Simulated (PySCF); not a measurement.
## Excited-state calculation, with input and output: C3H9ClOSi2

The run: excited-state calculation of C3H9ClOSi2, SMILES ClC[Si@@H]1CC[SiH2]O1. Method and program: TDA BHandHLYP/def2-SVPD, vertical, gas phase, core orbitals frozen in the response (PySCF 2.14.0).

The geometry comes from this level: GFN2-xTB. It belongs to a series of runs on one base structure; here: BHandHLYP/def2-SVPD; 25 states, TDA; level_shift 0.2.

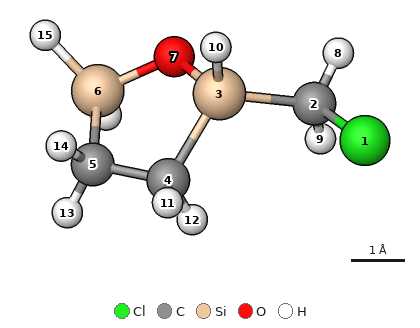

The input geometry (ball-and-stick view, seen at a tilt; atoms are numbered from 1 in the order of the input).

Results in brief:

| quantity | value |
| --- | --- |
| outcome | converged |
| total energy | −1233.672917 hartree |
| HOMO | −9.19 eV |
| LUMO | 0.74 eV |
| dipole moment | 2.02 D |
| mean polarisability | 94.80 a.u. |
| lowest singlet excitation | 7.12 eV |
| hardware | 1 CPU thread, shared host |
| wall time | 2.4 min |
| peak memory | 0.94 GiB |

Settings noted for this run: BHandHLYP/def2-SVPD; 25 states, TDA; level_shift 0.2.

The input:
```
{"job": {"kind": "uv", "xc": "BHandHLYP", "basis": "def2-SVPD", "nstates": 25, "ntriplets": 2, "tda": true, "scf": {"level_shift": 0.2}}, "charge": 0, "multiplicity": 1}
Cl     3.115848    -1.643316    -0.809272
C      2.466899    -0.089862    -0.237474
Si     0.804799    -0.417478     0.625538
C     -0.632139    -0.840524    -0.550989
C     -1.881432    -0.142174     0.011535
Si    -1.313071     1.438265     0.919521
O      0.249610     1.009555     1.200730
H      3.205778     0.324267     0.442464
H      2.393920     0.558842    -1.107048
H      0.979922    -1.324474     1.757509
H     -0.810013    -1.907656    -0.677247
H     -0.417585    -0.444259    -1.546425
H     -2.612466     0.033811    -0.777283
H     -2.362767    -0.806732     0.732037
H     -1.931013     1.624464     2.225084
H     -1.263889     2.636216     0.088484
```

The first line tells a small driver script what to run in PySCF; the rest is the geometry in Å.

Command:
```bash
OMP_NUM_THREADS=1 python <driver script> task.json out
```

Log:
```
final grid: 128784 points
cycle   1  E = -1233.5360176790  dE =  8.643e-01  |g| = 7.606e-01  |ddm| = 5.010e+00
cycle   2  E = -1233.5968185259  dE = -6.080e-02  |g| = 6.403e-01  |ddm| = 2.241e+00
cycle   3  E = -1233.6706247663  dE = -7.381e-02  |g| = 8.553e-02  |ddm| = 5.886e-01
cycle   4  E = -1233.6726629300  dE = -2.038e-03  |g| = 2.785e-02  |ddm| = 2.002e-01
cycle   5  E = -1233.6728976792  dE = -2.347e-04  |g| = 6.708e-03  |ddm| = 6.444e-02
cycle   6  E = -1233.6729144204  dE = -1.674e-05  |g| = 2.125e-03  |ddm| = 2.747e-02
cycle   7  E = -1233.6729165676  dE = -2.147e-06  |g| = 5.353e-04  |ddm| = 8.784e-03
cycle   8  E = -1233.6729168186  dE = -2.510e-07  |g| = 2.021e-04  |ddm| = 3.132e-03
cycle   9  E = -1233.6729168519  dE = -3.329e-08  |g| = 6.484e-05  |ddm| = 9.096e-04
cycle  10  E = -1233.6729168559  dE = -3.988e-09  |g| = 1.986e-05  |ddm| = 3.001e-04
cycle  11  E = -1233.6729168563  dE = -4.304e-10  |g| = 6.816e-06  |ddm| = 1.052e-04
level shift removed, Fock matrix diagonalised once more
converged SCF energy = -1233.6729168563

Static polarisability (au): isotropic 94.802, principal 82.136 89.025 113.245

Singlet excitations
state   eV       nm        f      main configurations
  1   7.1227    174.1   0.01420   H->L 0.43, H->L+2 0.25
  2   7.6297    162.5   0.01176   H-1->L 0.59
  3   7.6734    161.6   0.00963   H-2->L 0.28, H-2->L+2 0.20, H-1->L 0.16
  4   7.8660    157.6   0.00420   H->L+2 0.53, H->L+3 0.26
  5   7.9686    155.6   0.01482   H-4->L 0.22, H-3->L 0.20, H->L+3 0.20
  6   8.0130    154.7   0.01956   H-1->L+1 0.48, H->L+1 0.19, H-3->L 0.12
  7   8.2878    149.6   0.00691   H-3->L 0.26, H-1->L+2 0.18, H-4->L 0.12
  8   8.3998    147.6   0.01670   H->L+1 0.22, H-1->L+1 0.14, H-1->L+2 0.12
  9   8.4311    147.1   0.01551   H-2->L+2 0.49, H-2->L+3 0.30
 10   8.5375    145.2   0.07248   H-1->L+2 0.26, H-3->L 0.18, H-3->L+1 0.10
 11   8.6344    143.6   0.00384   H->L+5 0.30, H->L+4 0.13, H->L+7 0.11
 12   8.7011    142.5   0.01361   H-3->L+1 0.41, H-1->L+3 0.20, H-4->L+1 0.08
 13   8.8583    140.0   0.01767   H-4->L 0.34, H-4->L+1 0.10, H->L+3 0.09
 14   8.9008    139.3   0.02337   H->L+5 0.27, H-3->L+1 0.12, H-1->L+3 0.11
 15   8.9319    138.8   0.03965   H-1->L+3 0.25, H->L+5 0.17, H->L+6 0.12
 16   9.0654    136.8   0.01858   H-1->L+5 0.25, H-1->L+4 0.09
 17   9.1596    135.4   0.04108   H-1->L+4 0.29, H-1->L+5 0.17, H-3->L+2 0.11
 18   9.1820    135.0   0.01417   H-2->L 0.33, H-2->L+1 0.12, H-2->L+3 0.10
 19   9.2105    134.6   0.04734   H-4->L+1 0.21, H->L+1 0.16
 20   9.2183    134.5   0.05028   H-4->L+2 0.18, H-1->L+4 0.16, H-3->L+2 0.14
 21   9.2584    133.9   0.02150   H-3->L+2 0.19, H-4->L+1 0.12, H-5->L 0.10
 22   9.2984    133.3   0.05487   H->L+4 0.27, H-4->L+4 0.12
 23   9.3553    132.5   0.00826   H->L+8 0.35, H->L+6 0.17, H->L+7 0.11
 24   9.3986    131.9   0.00126   H-2->L+5 0.30, H-2->L+1 0.10
 25   9.4346    131.4   0.04435   H-1->L+7 0.14, H->L+8 0.13, H-3->L+5 0.11

Triplet excitations (Tamm-Dancoff, eV): 6.4205 6.9031
```

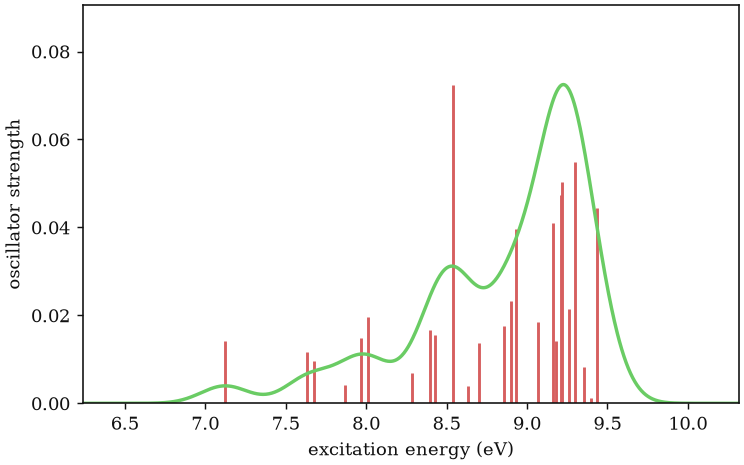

Computed excitations as sticks (degenerate states added up, dark ones marked on the axis), with a Gaussian envelope of 0.35 eV full width at half maximum, scaled to the tallest. Of the 25 states the lowest lies at 7.12 eV (f = 0.014); the strongest line is at 8.54 eV, or 145 nm (f = 0.072).

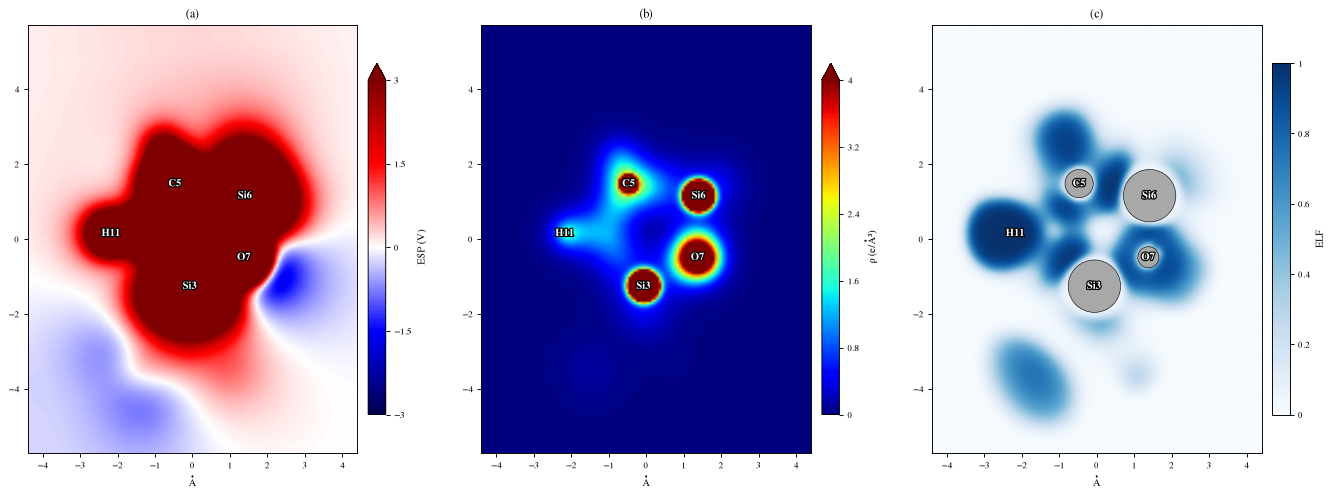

(a) molecular electrostatic potential; (b) total electron density; (c) electron localisation function on the plane of atoms C5, Si6 and O7. Grey discs, where drawn, cover atomic cores. The section cuts through Si, C, O and H sites. Si–O (1.64 Å): ρ is about 1.1 e/Å³ halfway; the ELF peaks at about 0.85 between the atoms, which marks a polar covalent bond.

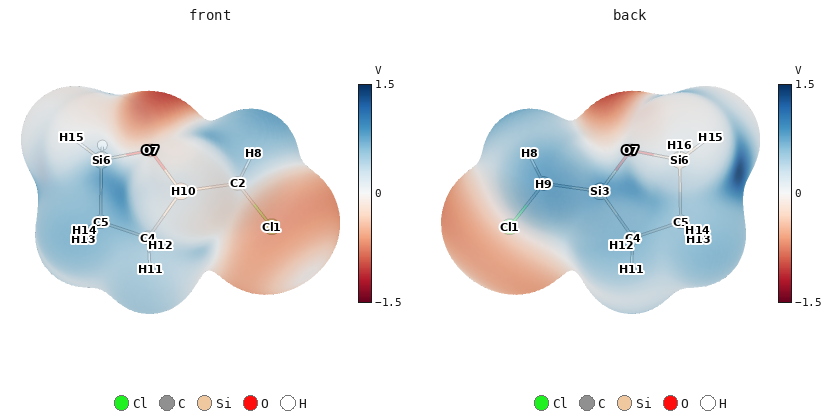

The molecular electrostatic potential painted on the density surface at 0.001 e/bohr³, seen face on and from behind; red is negative and blue positive. A positive charge is drawn to the negative regions and a negative charge to the positive ones. Its dipole moment is 2.02 D.

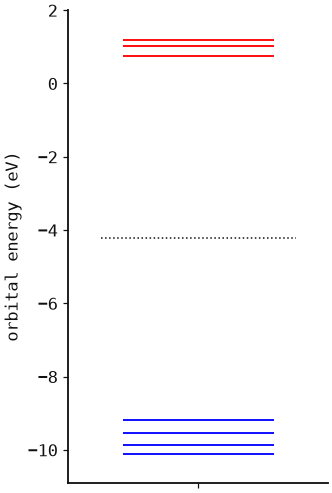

Orbital energies near the frontier; the dotted line parts filled from empty levels, and levels within 0.02 eV of each other stand side by side. Highest filled −9.19 eV, lowest empty 0.74 eV, 9.93 eV apart.
